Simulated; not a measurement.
# Dielectric response of CdF2 (111) films, part 4 of 5

Aim: the electronic and static ε of fluorite CdF2 (111) from films of several thicknesses in a field.

Plane-wave DFT, PBE, built-in PAW (the session's first sound run).

So far. Step 19 (Response with the atoms held, 15 atoms, units 5): The induced dipole is that of a conductor 10.58 Å thick. Step 20 (Relaxing in the field, 15 atoms, units 5, field 0.05 …): The dipole is 0.0526 e·Å, and the gap on the mesh 3.087 eV.

### 21. Relaxing in the field, 15 atoms, units 5, field -0.05 V/Å

The opposite sign, again from the field-free geometry; the difference of the two cancels what relaxes without a field.

input.yaml reads:

```yaml
crystal:
  lattice:
    - [3.8113055512, 2.9e-09, 0.0]
    - [-1.9056527781, 3.3006874275, 0.0]
    - [0.0, 0.0, 32.0036307792]
  atoms:
    - { symbol: F, position: [0.6666666667, 0.3333333333, 0.2708663291] }
    - { symbol: Cd, position: [0.3333333333, 0.6666666667, 0.2970568671] }
    - { symbol: F, position: [0.0, 0.0, 0.3226222967] }
    - { symbol: F, position: [0.3333333333, 0.6666666667, 0.3728791589] }
    - { symbol: Cd, position: [0.0, 0.0, 0.3985142202] }
    - { symbol: F, position: [0.6666666667, 0.3333333333, 0.424164806] }
    - { symbol: F, position: [0.0, 0.0, 0.4743518628] }
    - { symbol: Cd, position: [0.6666666667, 0.3333333333, 0.5000000017] }
    - { symbol: F, position: [0.3333333333, 0.6666666667, 0.5256481358] }
    - { symbol: F, position: [0.6666666667, 0.3333333333, 0.5758351937] }
    - { symbol: Cd, position: [0.3333333333, 0.6666666667, 0.601485783] }
    - { symbol: F, position: [0.0, 0.0, 0.6271208391] }
    - { symbol: F, position: [0.3333333333, 0.6666666667, 0.6773777012] }
    - { symbol: Cd, position: [0.0, 0.0, 0.7029431341] }
    - { symbol: F, position: [0.6666666667, 0.3333333333, 0.7291336707] }
kpoints:
  mp_grid: { grid: [12, 12, 1] }
hamiltonian:
  xc: pbe
scf:
  occupations: { method: fixed }
  convergence: { dr2_threshold: 1.0e-10 }
efield:
  axis: 3
  dipole_correction: true
  ramp_position: 0.97
  ramp_width: 0.06
  amplitude: -0.05
relax:
  f_tol: 0.0006
  max_steps: 70
output:
  write_potential: true
  write_density: true
  volumetric_format: npy
```

Launch:

```bash
> dft run input.yaml --threads 4 --pin off --max-ram 8192MiB --backend cpu --events-out ev --progress --plain --runs-dir out
```

Numbers of over 12 decimals in the logs are rounded to 6 here.

The log of the run:

```text
[...]
Crystal: 15 atoms, lattice volume = 402.603 Å³
Basis set: ecut = 420 eV, 7835 PW (Γ), exchange–correlation on 54×54×432 points (8 copies of the dense FFT grid, shifted against one another)
Bands: 102, of which v1, the nominal top of the filled ones, is band 85 counted from 1 (84 counted from 0)
Symmetry: 6 space group operations
k-points: 19 of 144 (time reversal used)
[...]
- { symbol: Cd, position: [0.666667, 0.333333, 0.499921] }
    - { symbol: F, position: [0.333333, 0.666667, 0.525675] }
    - { symbol: F, position: [0.666667, 0.333333, 0.575864] }
    - { symbol: Cd, position: [0.333333, 0.666667, 0.601400] }
    - { symbol: F, position: [0, 0, 0.627150] }
    - { symbol: F, position: [0.333333, 0.666667, 0.677407] }
    - { symbol: Cd, position: [0, 0, 0.702868] }
    - { symbol: F, position: [0.666667, 0.333333, 0.729212] }
[key lines of the parts left out:]
SCF converged after 7 iterations
Free energy (F): -49360.414464 eV
Fermi energy:    -1.196597 eV
Dipole field:    D = -0.023652 V/Å  (p = -0.052623 e·Å, saw-weighted, corrected)
```

Elapsed: 77 s, on 4 threads of Arm Neoverse V1, shared host; peak memory 1.3 GiB; 5.1 min of CPU time.

The relaxation took 3 steps and lowered the energy by 4.0e-4 eV; the largest force on the free atoms ends at 2.4e-4 eV/Å.

The dipole is -0.0526 e·Å, and the gap on the mesh 3.087 eV.

### 22. Response with the atoms relaxed, 15 atoms, units 5

This step: plane-wave DFT, PBE, built-in PAW; response to a field along the normal, atoms relaxed.

Local field over the applied field, running mean. From the potentials at -0.05 and 0.05 V/Å; running mean over 3.112 Å, taken twice. Local field over applied field against z:

| z (Å) | local field over applied field |
| --- | --- |
| 4 | 0.993 |
| 5 | 0.981 |
| 6 | 0.935 |
| 7 | 0.756 |
| 8 | 0.484 |
| 9 | 0.233 |
| 10 | 0.0926 |
| 11 | 0.0758 |
| 12 | 0.0695 |
| 13 | 0.0847 |
| 14 | 0.0885 |
| 15 | 0.0896 |
| 16 | 0.0840 |
| 17 | 0.0896 |
| 18 | 0.0885 |
| 19 | 0.0847 |
| 20 | 0.0696 |
| 21 | 0.0758 |
| 22 | 0.0926 |
| 23 | 0.232 |
| 24 | 0.483 |
| 25 | 0.755 |
| 26 | 0.935 |
| 27 | 0.980 |

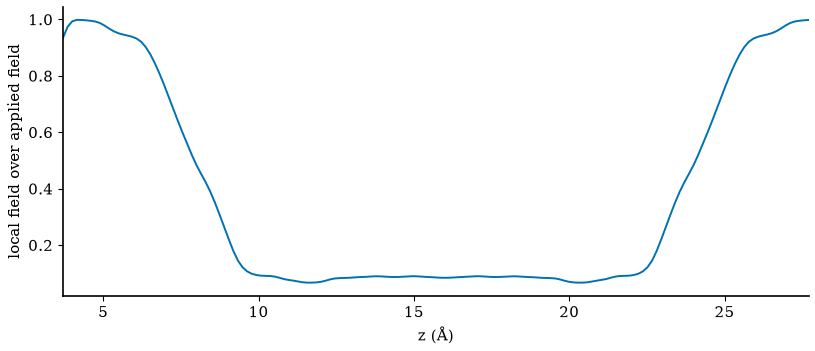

Local field over applied field, plotted against z.

The induced dipole is that of a conductor 15.14 Å thick.

### 23. Electronic ε from the series

This step: plane-wave DFT, PBE, built-in PAW; permittivity from the thickness series, atoms held.

Each added layer adds t(1 − 1/ε) to the dipole term, so the slope against thickness gives ε without a choice of where the film ends.

This step gave:

```
slope                : 0.6476
intercept of the fit : 1.078 Å
ε of the interior    : 2.838
```

Table of equivalent conductor thickness by distance between the outer atoms:

| distance between the outer atoms (Å) | equivalent conductor thickness (Å) |
| --- | --- |
| 4.92 | 4.27 |
| 8.17 | 6.37 |
| 14.67 | 10.6 |

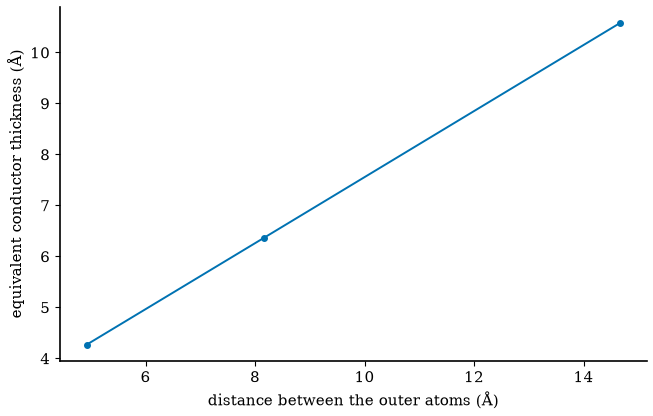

Equivalent conductor thickness against distance between the outer atoms.

By hand, from the thinnest and the thickest film: slope = (10.577 − 4.267) / (14.666 − 4.923) = 0.648, so ε = 1/(1 − 0.648) = 2.84.

### 24. Static ε from the series

This step: plane-wave DFT, PBE, built-in PAW; permittivity from the thickness series, atoms relaxed.

The same fit for the relaxed films. The nearer its slope lies to 1, the more ε hangs on small errors.

Numbers from this step:

```
slope                : 0.9125
intercept of the fit : 1.757 Å
ε of the interior    : 11.42
```

Equivalent conductor thickness against distance between the outer atoms:

```csv
distance between the outer atoms (Å),equivalent conductor thickness (Å)
4.92,6.25
8.17,9.21
14.67,15.1
```

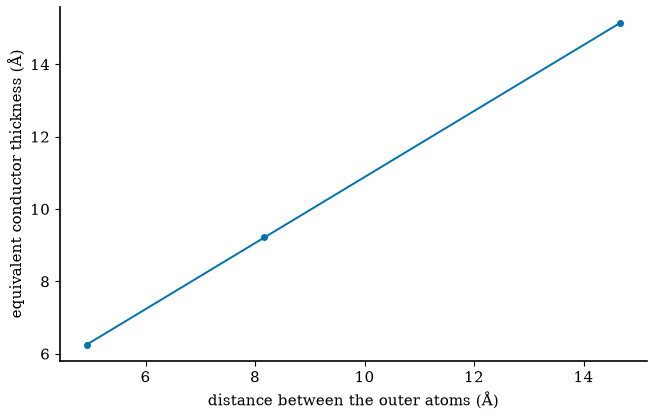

Equivalent conductor thickness, plotted against distance between the outer atoms.

By hand, from the thinnest and the thickest film: slope = (15.139 − 6.249) / (14.666 − 4.923) = 0.912, so ε = 1/(1 − 0.912) = 11.4. One nm of such a film has the capacitance of 3.9/11.4 = 0.34 nm of SiO₂ (its equivalent oxide thickness).

### 25. The bulk crystal

This step: plane-wave DFT, PBE, built-in PAW.

System of this step: fluorite CdF2. The structure is cubic, space group Fm-3m (No. 225). The conventional cell has a = 5.390 Å, b = 5.390 Å, c = 5.390 Å, α = 90.00°, β = 90.00°, γ = 90.00°. Nearest to Cd lie 8 F at 2.33 Å. F has 4 Cd at 2.33 Å nearest. Farther neighbours and most contacts between anions are not listed.

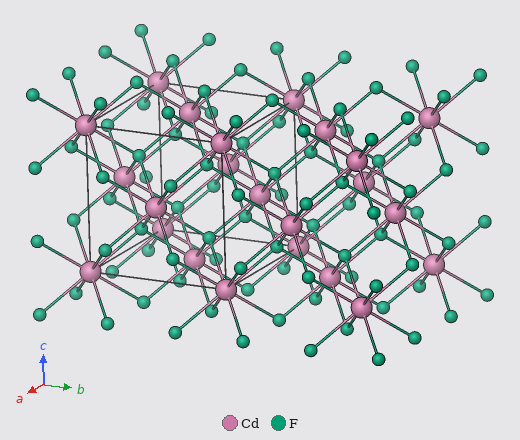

The cell of this step (cadmium pink, fluorine teal). 1×2×1 conventional cells are drawn. Some periodic images of atoms are drawn too.

Band edges are better read in the bulk than in a thin slab, where confinement and surface states shift them. The bulk run gives them against its mean potential.

input.yaml reads:

```yaml
crystal:
  lattice:
    - [0.0, 2.695, 2.695]
    - [2.695, 0.0, 2.695]
    - [2.695, 2.695, 0.0]
  atoms:
    - { symbol: Cd, position: [0.0, 0.0, 0.0] }
    - { symbol: F, position: [0.25, 0.25, 0.25] }
    - { symbol: F, position: [0.75, 0.75, 0.75] }
kpoints:
  mp_grid: { grid: [10, 10, 10] }
  band_path: { path: [VBM, CBM], npoints: 1 }
hamiltonian:
  xc: pbe
scf:
  occupations: { method: fixed }
  convergence: { dr2_threshold: 1.0e-09 }
output:
  eigenvalues: true
checkpoint:
  write: bulk.run
  compress: false
  write_wavefunctions: false
```

The log of the run:

```text
[...]
Crystal: 3 atoms, lattice volume = 39.148 Å³
Basis set: ecut = 420 eV, 749 PW (Γ)
Bands: 21, of which v1, the nominal top of the filled ones, is band 17 counted from 1 (16 counted from 0)
Symmetry: 48 space group operations
[...]
k-points: 47 of 1000
[...]
SCF iter   1: F=—  HF=-9872.136003 eV  |F-HF|=—  |Δ(HF+E_count)|=         —  Δρ=5.58e-4  dr2=1.92e-5  ethr=1.77e-3  ⟨swp⟩=4.1  Hψ=3542  notcnv=0  defer=68
[...]
SCF iter   7: F=-9872.136960 eV  HF=-9872.136960 eV  |F-HF|=1.27e-11  |Δ(HF+E_count)|=   1.15e-9  Δρ=6.12e-7  dr2=8.05e-11  ethr=2.94e-12  ⟨swp⟩=4.7  Hψ=2819  notcnv=0
SCF 1 converged in 7 iterations: F = -9872.136960 eV  dr2 = 8.05e-11
[...]
SCF converged after 7 iterations
Free energy (F): -9872.136960 eV
[...]
Internal energy: -9872.136960 eV  (E = F + TS)
E sigma→0 (E₀):  -9872.136960 eV
Fermi energy:    6.419271 eV
[...]
--- Band table (eV; the first three rows and the last of 47) ---
  k-point 0: bands = [... 13 lower, 5.4523, 5.9278, 5.9278, 5.9278, 9.5231, 19.1225, 19.1225, 19.1225]
  k-point 1: bands = [... 13 lower, 5.3854, 5.8743, 5.9348, 5.9348, 9.9044, 18.6316, 19.2716, 19.2716]
  k-point 2: bands = [... 13 lower, 5.1946, 5.5525, 5.9580, 5.9580, 10.8344, 17.7024, 19.6794, 19.6794]
  k-point 46: bands = [... 13 lower, 4.4876, 5.3237, 5.8335, 6.4193, 14.5048, 17.4824, 17.9621, 18.7950]
```

Run time: 1.2 s. Hardware: 4 threads; peak memory 0.3 GiB; 3.9 s of CPU time.

This step gave:

- gap on the k-mesh: 3.104 eV
- gap along the path: 3.096 eV
- smallest direct gap along the path: 3.595 eV
- gap, the smaller of path and mesh: 3.096 eV

The gap is 3.10 eV.

### 26. Band edges against the vacuum, levels PBE

This step: plane-wave DFT, PBE, built-in PAW; band edges against the vacuum, bulk levels by PBE.

System of this step: CdF2 (111), 5 units. The cell holds 15 atoms: 10 F and 5 Cd. Its edges and angles: a = 3.811 Å, b = 3.811 Å, c = 32.004 Å, α = 90.0°, β = 90.0°, γ = 120.0°. It derives from CdF2 (fluorite CdF2). Vacuum lies along c.

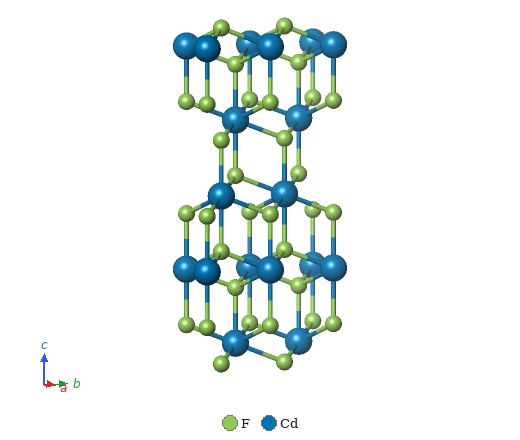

The cell of this step (fluorine green, cadmium blue). 1×2×1 cells are drawn. Some periodic images of atoms are drawn too.

The averaged potential in the middle of the thickest slab ties the bulk's levels to the vacuum level.

align.yaml reads:

```yaml
surface:
  bulk: { run: bulk.run }
  slab: { run: rel5.run, axis: 3 }
  face: plus
  period: 3.11192
```

Launch:

```bash
> dft align-bands align.yaml -- --threads 4 --pin off
```

The log of the run:

```text
plus face
ionisation energy 8.003 eV
electron affinity 4.907 eV
  bulk: levels by pbe on the potential of pbe; from 14.45 to 17.56 Å its average varies by 0.4163 eV and climbs by -0.0000; the bulk's density to 4.37 % (its layers are strained against the bulk's: take a thicker slab or side, or run the bulk at their strain); the bulk's run parts from the cell's at basis.xc_grid, basis.xc_grid of the levels' run
  vacuum: slopes by 0.0000 eV/Å; line-up 7.8209 eV
  the slab's own level stands -0.377 eV from the bulk's
  of the slab's run: its band edges are its mesh's, and a band can turn off it. A run with kpoints.band_path: { path: [VBM, CBM], npoints: 1 } finds the zone's; about 16.002 Å the layers repeat after 3.2479 Å and not after the period of 3.1119 Å: give that distance, and run the bulk at this side's strain, or take a thicker slab or side; the potential's macroscopic average varies by 0.4163 eV from 14.446 to 17.558 Å, more than 0.03 eV: the crystal is too thin there to have an interior, or the window reaches out of it, or the period is not the layers'
```

Run time: 3.1 s. Hardware: 4 threads.

Numbers from this step:

```
ionisation energy : 8.003 eV
electron affinity : 4.907 eV
slab level shift  : -0.3774 eV
```

Check by hand: ionisation energy less affinity, 8.00 − (4.91) = 3.10 eV, is the bulk gap at this level.

The program warns that the averaged potential varies by 0.42 eV in the slab's middle, which these edges carry as an error.

### 27. The bulk with HSE06

This step: plane-wave DFT, HSE06, built-in PAW.

System of this step: fluorite CdF2. Symmetry: Fm-3m, No. 225, cubic system. Conventional cell: a = 5.390 Å, b = 5.390 Å, c = 5.390 Å, α = 90.00°, β = 90.00°, γ = 90.00°. Nearest to Cd lie 8 F at 2.33 Å. F has 4 Cd at 2.33 Å nearest. Farther neighbours and most contacts between anions are not listed.

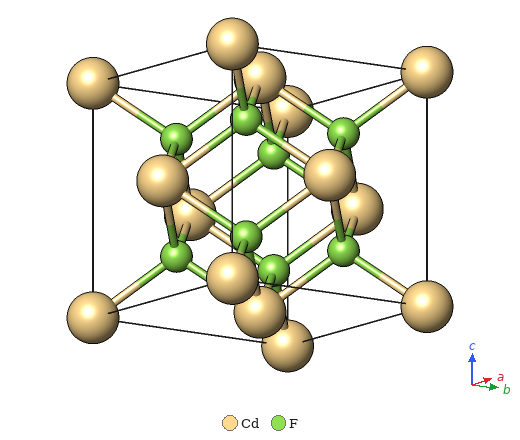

The cell of this step (cadmium orange, fluorine green). Some periodic images of atoms are drawn too.

A hybrid functional removes part of the gap error, and is affordable in the small bulk cell.

input.yaml, the sections that differ from step 25:

```yaml
kpoints:
  mp_grid: { grid: [6, 6, 6] }
hamiltonian:
  xc: hse06
scf:
  occupations: { method: fixed }
  convergence: { dr2_threshold: 1.0e-08 }
checkpoint:
  write: bulk-hse.run
  compress: false
  write_wavefunctions: false
# crystal, output: as in step 25
```

Launch:

```bash
> dft run input.yaml --threads 4 --pin off --max-ram 8192MiB --backend cpu --events-out ev --progress --plain --runs-dir out
```

The log of the run:

```text
[...]
davidson cushion auto → on  (no smearing: the cushion is to keep the highest requested band from converging to the state above it; pin scf.eigensolver.cushion to override)
Crystal: 3 atoms, lattice volume = 39.148 Å³
Basis set: ecut = 420 eV, 749 PW (Γ)
Bands: 21, of which v1, the nominal top of the filled ones, is band 17 counted from 1 (16 counted from 0)
Symmetry: 48 space group operations
[...]
k-points: 16 of 216
[...]
SCF iter   1: F=—  HF=-9872.135136 eV  |F-HF|=—  |Δ(HF+E_count)|=         —  Δρ=1.05e-3  dr2=2.12e-4  ethr=1.77e-3  ⟨swp⟩=2.0  Hψ=2283  notcnv=0
[...]
SCF iter   2: F=-9872.135434 eV  HF=-9872.135349 eV  |F-HF|=8.51e-5  |Δ(HF+E_count)|=   2.13e-4  Δρ=2.87e-4  dr2=1.22e-5  ethr=3.56e-8  ⟨swp⟩=2.0  Hψ=1834  notcnv=0
SCF 1 stopped early in 2 iterations: F = -9872.135434 eV  dr2 = 1.22e-5
[...]
Exchange kernel: α = 0.2500, screened, ω = 0.2079 Å⁻¹, Wigner–Seitz truncation, v(0) = 1046.3453 eV·Å³, q-mesh 6×6×6, nearest image of the exchange supercell L = 22.87 Å, pair-density grid 18×18×18, without the augmentation charges, whose exchange is taken in its separable form by FFT convolution over the k-point mesh (sized by the pseudopotential files, 24×24×24 at the most), smooth part of the exact exchange by density-matrix convolution
Frozen-core exchange: fock
SCF iter   1: F=—  HF=-9875.587929 eV  |F-HF|=—  |Δ(HF+E_count)|=         —  Δρ=1.22e-2  dr2=5.57e-2  ethr=3.57e-7  ⟨swp⟩=6.0  Hψ=1666  notcnv=0
[...]
SCF iter   6: F=-9875.584642 eV  HF=-9875.584642 eV  |F-HF|=8.19e-8  |Δ(HF+E_count)|=   3.27e-5  Δρ=3.53e-5  dr2=2.50e-7  ethr=2.93e-7  ⟨swp⟩=3.0  Hψ=867  notcnv=0
SCF 2 stopped early in 6 iterations: F = -9875.584642 eV  dr2 = 2.50e-7
[...]
hybrid outer 1: dexx = +1.473e-2 eV, tail = 3.80e-5 eV
[...]
Frozen-core exchange: fock
SCF iter   1: F=—  HF=-9875.584843 eV  |F-HF|=—  |Δ(HF+E_count)|=         —  Δρ=7.09e-5  dr2=9.36e-7  ethr=5.59e-7  ⟨swp⟩=3.0  Hψ=853  notcnv=0
[...]
SCF iter   3: F=-9875.584843 eV  HF=-9875.584843 eV  |F-HF|=6.26e-9  |Δ(HF+E_count)|=   1.91e-7  Δρ=6.90e-6  dr2=6.36e-9  ethr=1.79e-11  ⟨swp⟩=2.8  Hψ=1771  notcnv=0
SCF 3 converged in 3 iterations: F = -9875.584843 eV  dr2 = 6.36e-9
hybrid outer 2: dexx = +3.247e-7 eV, tail = 4.38e-8 eV, Δε = 2.96e-3 eV (about 1.21e-4 eV left of the loop's levels)
the search or the solves at the SCF's close seem to have found levels that the self-consistency loop had missed (the run counts 2). By its estimate they hold under 1e-12 electrons; where the run keeps them, the occupations were computed again with them
hybrid SCF converged: 2 outer / 9 inner (+2 warm-up), last move |dexx| = 3.25e-7 eV, tail = 4.38e-8 eV
[...]
Free energy (F): -9875.584843 eV
Frozen-core exchange: fock
[...]
Internal energy: -9875.584843 eV  (E = F + TS)
E sigma→0 (E₀):  -9875.584843 eV
Fermi energy:    4.855349 eV
[...]
--- Band table (eV; the first three rows and the last of 16) ---
  k-point 0: bands = [... 13 lower, 3.8625, 4.2905, 4.2905, 4.2905, 10.0789, 19.8433, 19.8433, 19.8433]
  k-point 1: bands = [... 13 lower, 3.6552, 4.0953, 4.3287, 4.3287, 11.0111, 18.7071, 20.2784, 20.2784]
  k-point 2: bands = [... 13 lower, 3.2048, 3.2359, 4.3935, 4.3935, 12.9783, 17.1602, 21.2742, 21.2742]
  k-point 15: bands = [... 13 lower, 2.5623, 4.0040, 4.2618, 4.8553, 15.3839, 17.8293, 18.4989, 20.1045]
```

Wall time 5.8 s (4 threads); peak memory 1.2 GiB; 19 s of CPU time.

This step gave:

```yaml
gap_on_the_k_mesh: 5.224 eV
```

The gap is 5.22 eV.

### 28. Band edges against the vacuum, levels HSE06

This step: plane-wave DFT, PBE, built-in PAW; band edges against the vacuum, bulk levels by HSE06.

System of this step: CdF2 (111), 5 units. The cell holds 15 atoms: 10 F and 5 Cd. Its edges and angles: a = 3.811 Å, b = 3.811 Å, c = 32.004 Å, α = 90.0°, β = 90.0°, γ = 120.0°. It derives from CdF2 (fluorite CdF2). Vacuum lies along c.

The same line-up with the hybrid's levels.

align.yaml reads:

```yaml
surface:
  bulk: { run: bulk.run, levels_from: { run: bulk-hse.run } }
  slab: { run: rel5.run, axis: 3 }
  face: plus
  period: 3.11192
```

Launch:

```bash
> dft align-bands align.yaml -- --threads 4 --pin off
```

The log of the run:

```text
plus face
ionisation energy 9.575 eV
electron affinity 4.351 eV
  bulk: levels by hse06 on the potential of pbe; from 14.45 to 17.56 Å its average varies by 0.4163 eV and climbs by -0.0000; the bulk's density to 4.37 % (its layers are strained against the bulk's: take a thicker slab or side, or run the bulk at their strain); the bulk's run parts from the cell's at basis.xc_grid, basis.xc_grid of the levels' run
  vacuum: slopes by 0.0000 eV/Å; line-up 7.8209 eV
  of the bulk's run: of the levels' run: its band edges are its mesh's, and a band can turn off it. A run with kpoints.band_path: { path: [VBM, CBM], npoints: 1 } finds the zone's; its band edges are of a coarser mesh than the slab's or the interface's, whose density can shift them: a run under levels_from is taken as it is
[...]
```

Run time: 0.09 s. Hardware: 4 threads.

Numbers from this step:

| Property | Result |
| --- | --- |
| ionisation energy | 9.575 eV |
| electron affinity | 4.351 eV |

Check by hand: ionisation energy less affinity, 9.57 − (4.35) = 5.22 eV, is the bulk gap at this level.

The program warns that the averaged potential varies by 0.42 eV in the slab's middle, which these edges carry as an error.

(Continued in part 5 of 5.)

[Logs are printed without paths, hosts, clocks, repeated set-up lines and the standing remarks that a program may print on its own settings, such as how far it seeks lower states.]

[Hosts, paths, dates, database ids (printed as entryN), source tags and the programs' standing remarks are cut or masked in the printed files.]

[Maps of the electrostatic potential energy from the program leave out the sawtooth potential of an applied field or a dipole correction, so their vacuum need not be flat; planar profiles and work functions include it.]
